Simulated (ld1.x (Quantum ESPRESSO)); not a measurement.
**P: generating and testing a PAW potential**

Do these settings give a usable potential? It is generated, then checked for transferability, scattering, ghosts and hardness.

Method: ld1.x (Quantum ESPRESSO) 7.5, PBE, scalar-relativistic.

### 1 Starting point

The settings as typed:

| Property | Result |
| --- | --- |
| element | phosphorus (P, Z = 15) |
| type | PAW |
| frozen core | [He] |
| valence charge | 13 |
| reference configuration | 2s2 2p6 3s2 3p3 |
| partial waves | 2s (bound): rcut 0.70, rcutus 0.75 bohr; 3s (bound): rcut 0.70, rcutus 0.75 bohr; 2p (bound): rcut 0.75, rcutus 0.90 bohr; 3p (bound): rcut 0.75, rcutus 0.90 bohr; 3d channel at 0.05 Ry: rcut 0.85, rcutus 0.90 bohr; 3d channel at 1.55 Ry: rcut 0.85, rcutus 0.90 bohr |
| local potential | all-electron potential smoothed inside 0.70 bohr (lloc = -1) |
| core correction | Bessel-smoothed model core inside 0.50 bohr |
| augmentation charge | PSQ, inside the norm-conserving radii |

An earlier all-electron run gives the scale for the radii.

All-electron outer shells of the reference configuration (PBE, scalar-relativistic, ld1.x):

| shell | level (eV) | outermost node (bohr) | outermost maximum (bohr) |
| --- | --- | --- | --- |
| 1s | -2084.17 | – | 0.07 |
| 2s | -173.99 | 0.14 | 0.42 |
| 2p | -124.49 | – | 0.36 |
| 3s | -13.97 | 0.65 | 1.58 |
| 3p | -5.51 | 0.64 | 1.83 |

### 2 The generation run

The input, P.in:

```
 &input
   title='P', zed=15., rel=1, dft='PBE', iswitch=3,
   config='[Ne] 3s2 3p3 3d-2',
   nld=3, rlderiv=1.00, eminld=-15.0, emaxld=5.0, deld=0.04
 /
 &inputp
   pseudotype=3, lpaw=.true., tm=.true., lloc=-1, rcloc=0.70,
   nlcc=.true., new_core_ps=.true., rcore=0.50,
   which_augfun='PSQ', rmatch_augfun_nc=.true.,
   file_pseudopw='P.UPF', file_wfcaegen='ae.wfc', file_wfcncgen='nc.wfc', file_beta='beta', file_chi='chi', file_wfcusgen='us.wfc'
 /
6
2S  1  0   2.00   0.00  0.70  0.75  0.0
3S  2  0   2.00   0.00  0.70  0.75  0.0
2P  2  1   6.00   0.00  0.75  0.90  0.0
3P  3  1   3.00   0.00  0.75  0.90  0.0
3D  3  2  -2.00   0.05  0.85  0.90  0.0
3D  3  2  -2.00   1.55  0.85  0.90  0.0
 &test
   configts(1)='2s2 2p6 3s2 3p3'
 /
```

Launch:

```console
$ ld1.x < P.in > P.out
```

The output, P.out (without the banner and most projector matrices):

```text
     Program LD1 v.7.5
     --------------------------- All-electron run ----------------------------

     P
     scalar relativistic calculation

     atomic number is 15.00
     dft =PBE   lsd =0 sic =0 latt =0  beta=0.20 tr2=1.0E-14
     Exchange-correlation= PBE
                           (   1   4   3   4   0   0   0)
     mesh =1147 r(mesh) = 101.18493 a.u. xmin = -7.00 dx = 0.01250
     1 Ry =  13.60569312 eV, c = 137.03599908

     n l     nl                  e(Ry)          e(Ha)          e(eV)
     1 0     1S 1( 2.00)      -153.1838       -76.5919     -2084.1715
     2 0     2S 1( 2.00)       -12.7881        -6.3941      -173.9915
     2 1     2P 1( 6.00)        -9.1501        -4.5751      -124.4937
     3 0     3S 1( 2.00)        -1.0267        -0.5134       -13.9693
     3 1     3P 1( 3.00)        -0.4047        -0.2024        -5.5068

     final scf error:  5.1E-15 reached in  24 iterations

     Etot =    -683.805637 Ry,    -341.902819 Ha,   -9303.649656 eV

     Ekin =     685.944791 Ry,     342.972395 Ha,    9332.754320 eV
     Encl =   -1630.856241 Ry,    -815.428120 Ha,  -22188.929539 eV
     Eh   =     307.091979 Ry,     153.545990 Ha,    4178.199232 eV
     Exc  =     -45.986166 Ry,     -22.993083 Ha,    -625.673668 eV

     normalization and overlap integrals

     s(1S/1S) =  1.000000  <r> =   0.1036  <r2> =    0.0144  r(max) =   0.0675
     s(2S/2S) =  1.000000  <r> =   0.5197  <r2> =    0.3221  r(max) =   0.4187
     s(2P/2P) =  1.000000  <r> =   0.4853  <r2> =    0.2957  r(max) =   0.3559
     s(3S/3S) =  1.000000  <r> =   1.8959  <r2> =    4.1855  r(max) =   1.5753
     s(3P/3P) =  1.000000  <r> =   2.3728  <r2> =    6.7870  r(max) =   1.8302

     ------------------------ End of All-electron run ------------------------

     --------------------- Generating PAW atomic setup --------------------

      Generating local potential from pseudized AE potential:
      Matching radius rcloc =   0.7000

      Local pseudo, rcloc= 0.699 Estimated cut-off energy=    48.77 Ry

      Computing core charge for nlcc:

       r > 0.51 : true rho core
      Core charge pseudized with two Bessel functions
      Integrated core pseudo-charge :   0.02
      Wfc-us  2S rcutus= 0.753  Estimated cut-off energy=    89.89 Ry
      Wfc-us  3S rcutus= 0.753  Estimated cut-off energy=   174.97 Ry
      Wfc-us  2P rcutus= 0.898  Estimated cut-off energy=   103.35 Ry
      Wfc-us  3P rcutus= 0.898  Estimated cut-off energy=   200.12 Ry
      Wfc-us  3D rcutus= 0.898  Estimated cut-off energy=   129.69 Ry
      Wfc-us  3D rcutus= 0.898  Estimated cut-off energy=   131.43 Ry

     Required augmentation: PSQ   radius:    0.900000

     Q pseudized with Bessel functions
     Expected ecutrho=     729.3700 due to l1=  0   l2=  2

     Estimated PAW energy = -269.295302 Ryd

     The PAW screened D coefficients
     5.61259     2.21788     0.00000     0.00000     0.00000     0.00000
     2.21788     0.66920     0.00000     0.00000     0.00000     0.00000
     0.00000     0.00000    -7.78276    -0.98165     0.00000     0.00000
     0.00000     0.00000    -0.98165    -1.74338     0.00000     0.00000
     0.00000     0.00000     0.00000     0.00000    -0.09372    -0.09964
     0.00000     0.00000     0.00000     0.00000    -0.09964    -0.10457

     The PAW descreened D coefficients (US)
     0.56948    -0.45389     0.00000     0.00000     0.00000     0.00000
    -0.45389    -0.45736     0.00000     0.00000     0.00000     0.00000
     0.00000     0.00000     7.03584    -0.93271     0.00000     0.00000
     0.00000     0.00000    -0.93271    -4.34050     0.00000     0.00000
     0.00000     0.00000     0.00000     0.00000     0.41488     0.41047
     0.00000     0.00000     0.00000     0.00000     0.41047     0.40915

     ------------------- End of pseudopotential generation -------------------

     [... the all-electron block is printed once more ...]


     Computing logarithmic derivative in   0.99822
     Computing logarithmic derivative in   0.99822
     Computing the partial wave expansion
     R is outside the sphere for l=    0 j= 0.00
     R is outside the sphere for l=    0 j= 0.00
     R is outside the sphere for l=    1 j= 0.00
     R is outside the sphere for l=    1 j= 0.00
     R is outside the sphere for l=    2 j= 0.00
     R is outside the sphere for l=    2 j= 0.00

     ---------------------- Testing the pseudopotential ----------------------

     P
     scalar relativistic calculation

     atomic number is 15.00   valence charge is 13.00
     dft = SLA  PW   PBX  PBC   lsd =0 sic =0 latt =0  beta=0.20 tr2=1.0E-14
     mesh =1147 r(mesh) = 101.18493 xmin = -7.00 dx = 0.01250

     n l     nl             e AE (Ry)        e PS (Ry)    De AE-PS (Ry)
     1 0     2S   1( 2.00)      -12.78814      -12.78776       -0.00038
     2 1     2P   1( 6.00)       -9.15012       -9.14970       -0.00042
     2 0     3S   1( 2.00)       -1.02672       -1.02668       -0.00005
     3 1     3P   1( 3.00)       -0.40475       -0.40472       -0.00002

     eps = 5.9E-15  iter =  6

     Etot =    -683.805637 Ry,    -341.902819 Ha,   -9303.649656 eV
     Etotps =  -269.295130 Ry,    -134.647565 Ha,   -3663.946897 eV

     Ekin =     257.913819 Ry,     128.956910 Ha,    3509.096274 eV
     Encl =    -655.985267 Ry,    -327.992634 Ha,   -8925.134240 eV
     Ehrt =     174.763236 Ry,      87.381618 Ha,    2377.774951 eV
     Ecxc =     -45.986917 Ry,     -22.993459 Ha,    -625.683883 eV
     (Ecc =      -0.022885 Ry,      -0.011442 Ha,      -0.311363 eV)

     ---------------------- End of pseudopotential test ----------------------
```

It took 1.6 s on 1 thread of Neoverse-V1, shared host. This counts the later configuration tests of the new file too.

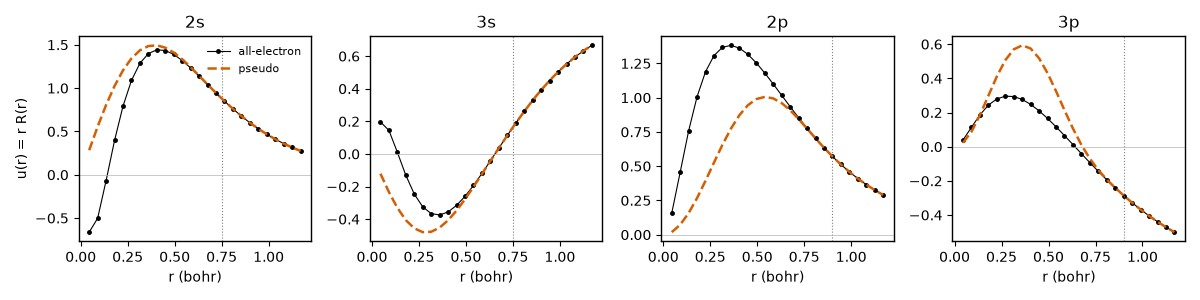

Bound waves of the atom and their pseudo partners (2s, 3s, 2p, 3p), with the matching radii dotted. The curves join 26 sampled radii.

### 3 Transferability test

The input, P.test.in:

```
 &input
   title='P', zed=15., rel=1, dft='PBE', iswitch=2,
   config='[Ne] 3s2 3p3 3d-2'
 /
 &test
   file_pseudo='P.UPF', nconf=8,
   configts(1)='2s2 2p6 3s2 3p3',
   configts(2)='2s2 2p6 3s2 3p2',
   configts(3)='2s2 2p6 3s2 3p1',
   configts(4)='2s2 2p6 3s2 3p0',
   configts(5)='2s2 2p6 3s2 3p2.5',
   configts(6)='2s2 2p6 3s0 3p5',
   configts(7)='2s2 2p6 3s2 3p3.3',
   configts(8)='2s2 2p5 3s2 3p3'
 /
```

Launch:

```console
$ ld1.x < P.test.in > P.test.out
```

P.test.out, the pseudopotential blocks:

```text
     ---------------------- Testing the pseudopotential ----------------------

     P
     scalar relativistic calculation

     atomic number is 15.00   valence charge is 13.00
     dft =SLA  PW   PBX  PBC   lsd =0 sic =0 latt =0  beta=0.20 tr2=1.0E-14
     mesh =1147 r(mesh) = 101.18493 xmin = -7.00 dx = 0.01250

     n l     nl             e AE (Ry)        e PS (Ry)    De AE-PS (Ry)
     1 0     2S   1( 2.00)      -12.78814      -12.78776       -0.00038
     2 1     2P   1( 6.00)       -9.15012       -9.14970       -0.00042
     2 0     3S   1( 2.00)       -1.02672       -1.02668       -0.00005
     3 1     3P   1( 3.00)       -0.40475       -0.40472       -0.00002

     eps = 5.9E-15  iter =  6

     Etot =    -683.805637 Ry,    -341.902819 Ha,   -9303.649656 eV
     Etotps =  -269.295130 Ry,    -134.647565 Ha,   -3663.946897 eV

     Ekin =     257.913819 Ry,     128.956910 Ha,    3509.096274 eV
     Encl =    -655.985267 Ry,    -327.992634 Ha,   -8925.134240 eV
     Ehrt =     174.763235 Ry,      87.381618 Ha,    2377.774951 eV
     Ecxc =     -45.986917 Ry,     -22.993459 Ha,    -625.683883 eV
     (Ecc =      -0.022885 Ry,      -0.011442 Ha,      -0.311363 eV)

     ---------------------- End of pseudopotential test ----------------------

     ---------------------- Testing the pseudopotential ----------------------

     P
     [...]
     n l     nl             e AE (Ry)        e PS (Ry)    De AE-PS (Ry)
     1 0     2S   1( 2.00)      -13.56972      -13.56934       -0.00038
     2 1     2P   1( 6.00)       -9.93320       -9.93281       -0.00039
     2 0     3S   1( 2.00)       -1.71157       -1.71149       -0.00008
     3 1     3P   1( 2.00)       -1.04479       -1.04474       -0.00005

     eps = 2.3E-15  iter =  9

     Etot =    -683.090526 Ry,    -341.545263 Ha,   -9293.920070 eV
     Etotps =  -268.580014 Ry,    -134.290007 Ha,   -3654.217256 eV
     dEtot_ae =       0.715111 Ry
     dEtot_ps =       0.715115 Ry,   Delta E=      -0.000004 Ry

     [...]
     ---------------------- End of pseudopotential test ----------------------

     ---------------------- Testing the pseudopotential ----------------------

     P
     [...]
     n l     nl             e AE (Ry)        e PS (Ry)    De AE-PS (Ry)
     1 0     2S   1( 2.00)      -14.51792      -14.51774       -0.00018
     2 1     2P   1( 6.00)      -10.88440      -10.88427       -0.00012
     2 0     3S   1( 2.00)       -2.49572       -2.49564       -0.00009
     3 1     3P   1( 1.00)       -1.78418       -1.78411       -0.00008

     eps = 6.8E-15  iter =  8

     Etot =    -681.683247 Ry,    -340.841624 Ha,   -9274.773072 eV
     Etotps =  -267.172721 Ry,    -133.586361 Ha,   -3635.070058 eV
     dEtot_ae =       2.122390 Ry
     dEtot_ps =       2.122409 Ry,   Delta E=      -0.000019 Ry

     [...]
     ---------------------- End of pseudopotential test ----------------------

     ---------------------- Testing the pseudopotential ----------------------

     P
     [...]
     n l     nl             e AE (Ry)        e PS (Ry)    De AE-PS (Ry)
     1 0     2S   1( 2.00)      -15.61064      -15.61102        0.00039
     2 1     2P   1( 6.00)      -11.98189      -11.98242        0.00053
     2 0     3S   1( 2.00)       -3.35247       -3.35244       -0.00003
     3 1     3P   1( 0.00)       -2.59815       -2.59806       -0.00008

     eps = 6.4E-15  iter =  7

     Etot =    -679.497469 Ry,    -339.748735 Ha,   -9245.034047 eV
     Etotps =  -264.986911 Ry,    -132.493456 Ha,   -3605.330597 eV
     dEtot_ae =       4.308168 Ry
     dEtot_ps =       4.308219 Ry,   Delta E=      -0.000051 Ry

     [...]
     ---------------------- End of pseudopotential test ----------------------

     ---------------------- Testing the pseudopotential ----------------------

     P
     [...]
     n l     nl             e AE (Ry)        e PS (Ry)    De AE-PS (Ry)
     1 0     2S   1( 2.00)      -13.15603      -13.15563       -0.00039
     2 1     2P   1( 6.00)       -9.51858       -9.51816       -0.00042
     2 0     3S   1( 2.00)       -1.35452       -1.35446       -0.00006
     3 1     3P   1( 2.50)       -0.71036       -0.71032       -0.00004

     eps = 1.3E-15  iter =  9

     Etot =    -683.528192 Ry,    -341.764096 Ha,   -9299.874819 eV
     Etotps =  -269.017683 Ry,    -134.508841 Ha,   -3660.172035 eV
     dEtot_ae =       0.277445 Ry
     dEtot_ps =       0.277447 Ry,   Delta E=      -0.000002 Ry

     [...]
     ---------------------- End of pseudopotential test ----------------------

     ---------------------- Testing the pseudopotential ----------------------

     P
     [...]
     n l     nl             e AE (Ry)        e PS (Ry)    De AE-PS (Ry)
     1 0     2S   1( 2.00)      -13.00747      -13.00603       -0.00144
     2 1     2P   1( 6.00)       -9.36763       -9.36604       -0.00158
     2 0     3S   1( 0.00)       -1.12597       -1.12576       -0.00021
     3 1     3P   1( 5.00)       -0.48451       -0.48445       -0.00006

     eps = 5.2E-15  iter = 11

     Etot =    -682.541430 Ry,    -341.270715 Ha,   -9286.449244 eV
     Etotps =  -268.031052 Ry,    -134.015526 Ha,   -3646.748235 eV
     dEtot_ae =       1.264207 Ry
     dEtot_ps =       1.264078 Ry,   Delta E=       0.000129 Ry

     [...]
     ---------------------- End of pseudopotential test ----------------------

     ---------------------- Testing the pseudopotential ----------------------

     P
     [...]
     n l     nl             e AE (Ry)        e PS (Ry)    De AE-PS (Ry)
     1 0     2S   1( 2.00)      -12.59243      -12.59207       -0.00036
     2 1     2P   1( 6.00)       -8.95421       -8.95380       -0.00041
     2 0     3S   1( 2.00)       -0.84720       -0.84716       -0.00004
     3 1     3P   1( 3.30)       -0.23793       -0.23792       -0.00002

     eps = 6.5E-15  iter =  8

     Etot =    -683.901688 Ry,    -341.950844 Ha,   -9304.956491 eV
     Etotps =  -269.391180 Ry,    -134.695590 Ha,   -3665.253728 eV
     dEtot_ae =      -0.096051 Ry
     dEtot_ps =      -0.096050 Ry,   Delta E=      -0.000000 Ry

     [...]
     ---------------------- End of pseudopotential test ----------------------

     ---------------------- Testing the pseudopotential ----------------------

     P
     [...]
     n l     nl             e AE (Ry)        e PS (Ry)    De AE-PS (Ry)
     1 0     2S   1( 2.00)      -15.06303      -15.05988       -0.00314
     2 1     2P   1( 5.00)      -11.53444      -11.53231       -0.00213
     2 0     3S   1( 2.00)       -1.94490       -1.94313       -0.00177
     3 1     3P   1( 3.00)       -1.22023       -1.22075        0.00051

     eps = 1.2E-15  iter = 10

     Etot =    -673.492212 Ry,    -336.746106 Ha,   -9163.328355 eV
     Etotps =  -258.979990 Ry,    -129.489995 Ha,   -3523.602267 eV
     dEtot_ae =      10.313425 Ry
     dEtot_ps =      10.315140 Ry,   Delta E=      -0.001715 Ry

     [...]
     ---------------------- End of pseudopotential test ----------------------
```

Energies count from the reference configuration 2s2 2p6 3s2 3p3; the error is all-electron less pseudo.

| valence configuration | charge | ΔE all-electron (eV) | error AE − PS (meV) |
| --- | --- | --- | --- |
| 2s2 2p6 3s2 3p2 | +1 | 9.730 | -0.1 |
| 2s2 2p6 3s2 3p1 | +2 | 28.877 | -0.3 |
| 2s2 2p6 3s2 3p0 | +3 | 58.616 | -0.7 |
| 2s2 2p6 3s2 3p2.5 | +0.5 | 3.775 | 0.0 |
| 2s2 2p6 3s0 3p5 | 0 | 17.200 | +1.8 |
| 2s2 2p6 3s2 3p3.3 | -0.3 | -1.307 | 0.0 |
| 2s2 2p5 3s2 3p3 | +1 | 140.321 | -23 |

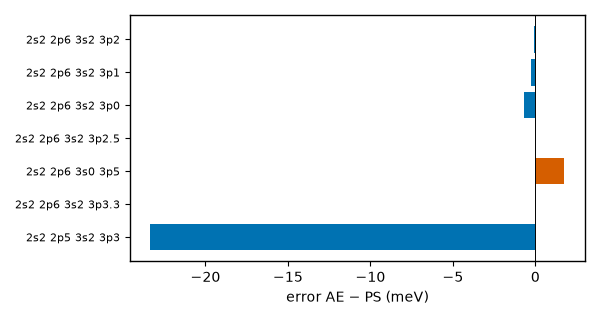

Error of the potential in each test configuration.

### 4 Scattering by logarithmic derivatives

Taken from the files of the generation run. The phase is arctan(r·u′/u) with u = r·R, unwrapped, with energies in Ry. A pole is an energy at which the radial function vanishes at the test radius. The pseudo phase is shifted by a multiple of π to meet the all-electron one at the reference energy. Levels narrower than the energy grid can be missing from the poles. The last column is the largest difference on the grid between −1 and +1 Ry.

| channel | radius (bohr) | reference (Ry) | poles AE | poles PS | window around the reference with phases within 0.05 rad (Ry) | largest difference near zero (rad) |
| --- | --- | --- | --- | --- | --- | --- |
| s | 1.00 | -1.03 | -11.38 | -11.37 | the whole range | 0.000 |
| p | 1.00 | -0.40 | -7.94 | -7.94 | the whole range | 0.000 |
| d | 1.00 | 0.05 | none | none | the whole range | 0.000 |

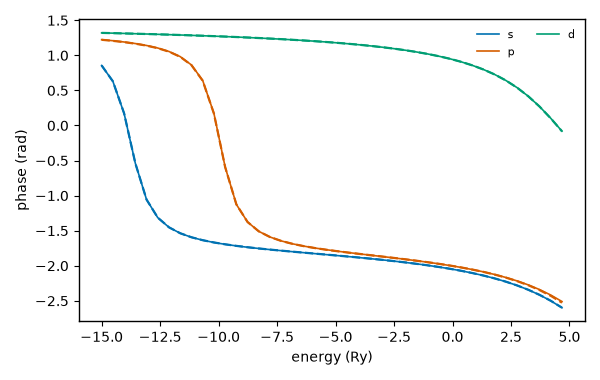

All-electron (solid) and pseudo (dashed) phases against energy.

### 5 Cutoff and ghost test in a Bessel basis

A separate test, outside the generator: the pseudo-atom's Hamiltonian at the reference potential is diagonalised in spherical Bessel functions j_l(qr) that vanish at 20 bohr, with q² up to the cutoff.

All-electron valence levels (Ry): 2s -12.7881, 3s -1.0267, 2p -9.1501, 3p -0.4047. The lowest levels of each channel (Ry) by cutoff; the last column sums, over occupied levels, occupation times the distance from the level at 400 Ry. A positive value at high cutoff is not a bound level.

| cutoff (Ry) | s #1 | s #2 | p #1 | p #2 | d #1 | f #1 | Σ f·Δε (mRy) |
| --- | --- | --- | --- | --- | --- | --- | --- |
| 8 | -7.7200 | -0.4227 | -2.5187 | -0.0211 | 0.0641 | 0.1143 | 52284.0 |
| 25 | -11.6853 | -0.8440 | -7.6186 | -0.1886 | 0.0638 | 0.1143 | 12408.8 |
| 50 | -12.6805 | -0.9889 | -8.9673 | -0.2702 | 0.0637 | 0.1143 | 1791.6 |
| 100 | -12.7867 | -1.0221 | -9.1481 | -0.3326 | 0.0636 | 0.1143 | 241.2 |
| 180 | -12.7880 | -1.0267 | -9.1500 | -0.4034 | 0.0636 | 0.1143 | 5.6 |
| 300 | -12.7881 | -1.0268 | -9.1501 | -0.4046 | 0.0636 | 0.1143 | 0.5 |
| 400 | -12.7881 | -1.0268 | -9.1501 | -0.4048 | 0.0636 | 0.1143 | 0.0 |

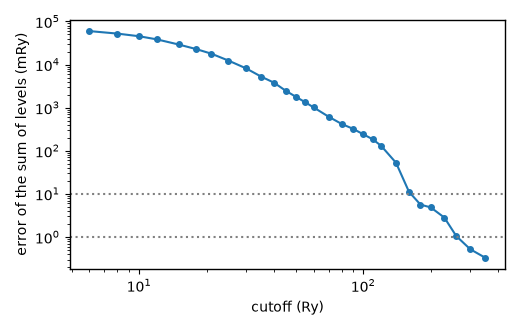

Occupation-weighted error of the valence levels against the cutoff; the dotted lines mark 10 and 1 mRy.

The sum stays within 10 mRy from 180 Ry and within 1 mRy from 300 Ry. The sum leaves out empty levels, which can need more. Ghost test: no level below the all-electron spectrum of its channel (s, p, d, f tested).

### 6 Outcome

| quantity | value |
| --- | --- |
| cutoffs for 10 and 1 mRy, occupied levels | 180 Ry and 300 Ry |
| bound ghosts | none found |
| largest test error (AE − PS) | -23 meV, for 2s2 2p5 3s2 3p3 |
| largest phase difference near zero energy, channels read | 0.000 rad |
| lowest eigenvalue of the overlap (Bessel basis) | 0.058 (s) |
| density cutoff estimated by the generator | 729 Ry |

In words: By total energies transferability is good: the largest error is 23 meV on 140.3 eV, for 2s2 2p5 3s2 3p3. By its cutoff, 180 Ry for the looser tolerance, it is very hard. The slowest occupied level is 3p: taken alone it needs 230 Ry to come within 1 mRy, against 160 Ry for 2p. No bound ghost shows below the valence levels. Near zero energy the phases of the channels with partial waves agree within 0.001 rad. All of this concerns the isolated atom, not yet a solid.
